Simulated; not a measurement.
# C$_{4}$Si: what the fields show

Input

```
crystal:
  periodic: [false, false, false]
  atoms:
    - {symbol: Si, position_ang: [-0.077138, -1.547872, 2.471725]}
    - {symbol: C, position_ang: [-0.032575, -0.638725, 1.025306]}
    - {symbol: C, position_ang: [0.001283, 0.041071, -0.062144]}
    - {symbol: C, position_ang: [0.036131, 0.732448, -1.169635]}
    - {symbol: C, position_ang: [0.072288, 1.413078, -2.265242]}
basis:
  gaussian: {orbitals: def2-TZVP, initial_orbitals: start.molden}
hamiltonian: {xc: pbe0, dispersion: d4}
scf: {omitted_lower_state_checks: [starts]}
output: {orbitals: {seedname: orbitals}}
```

Command:

```sh
dft run in.yaml --threads 4 --pin off --events-out ev --progress --plain --max-ram 4787MiB
```

Geometry: r2SCAN-D4/def2-SVP.

Theory: RKS PBE0-D4/def2-TZVP.

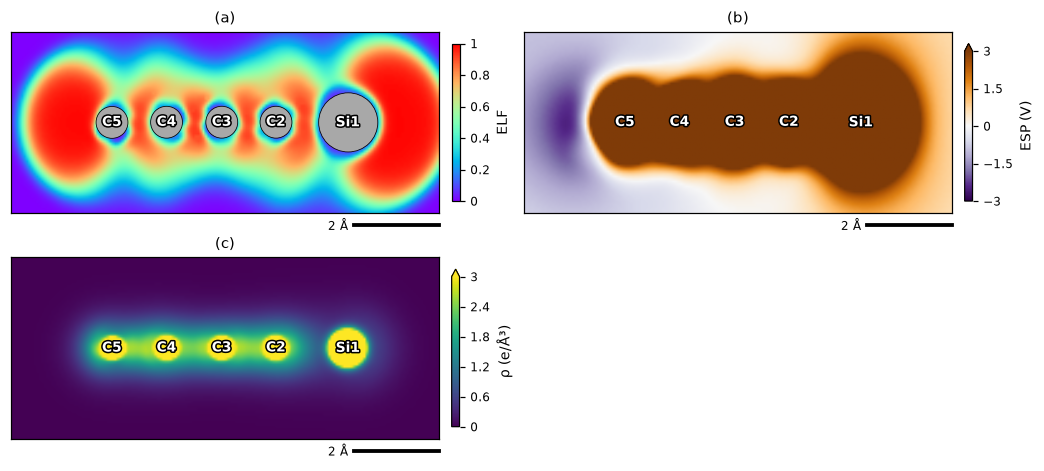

Figure 1. (a) electron localisation function; (b) molecular electrostatic potential; (c) total electron density on a plane that holds the molecular axis. Grey discs cover the atomic cores in the ELF map.

Read the bonding off the picture.

- The section cuts through Si and C sites.
- C–C (1.28 Å): ρ is about 2.5 e/Å³ halfway; the ELF peaks at about 0.90 between the atoms: a short, multiple covalent bond.
- C–Si (1.71 Å): ρ at the midpoint is about 1.1 e/Å³; the ELF peaks at about 0.90 between the atoms; a covalent bond.
- The ELF also peaks beside C5 and Si1, away from the bonds: lone-pair regions.
- In this plane, outside the dense part of the molecule, the potential is most negative (−2.5 V) near C5.

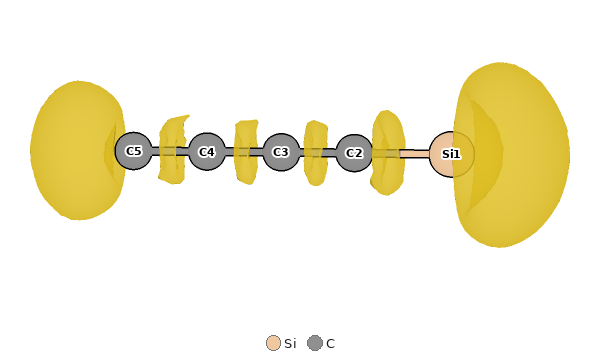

Figure 2. Isosurface of the ELF at 0.85 (yellow), seen from one side. Core shells and regions of very low density are left out.

Describe the localisation domains.

At this value the surface marks out three regions between bonded C–C atoms (shared pairs), one region between bonded C–Si atoms (shared pairs), one lobe on C, pointing away from the bonds (lone pairs) and one lobe on Si, pointing away from the bonds (lone pairs).

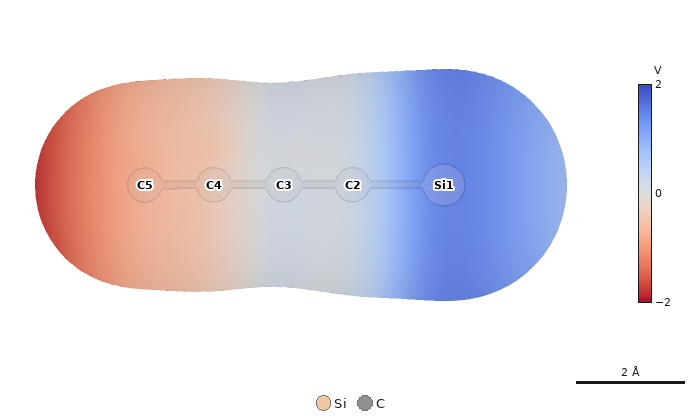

Figure 3. The electrostatic potential painted on the density surface at 0.001 e/bohr³, seen across its widest extent; the colour scale runs from red (negative) to blue (positive).

Which sites attract a positive test charge, and which a negative one?

A positive charge is drawn to the negative regions and a negative charge to the positive ones. The most negative region (about −1.8 V) lies over C5, the most positive (about +1.5 V) over Si1.

Time and hardware: the PBE0-D4/def2-TZVP single point behind this (5 atoms in its input) took 0.85 s on 4 threads of Intel Xeon 6975P-C. The host was shared, so the time is rough. The program was a development build.
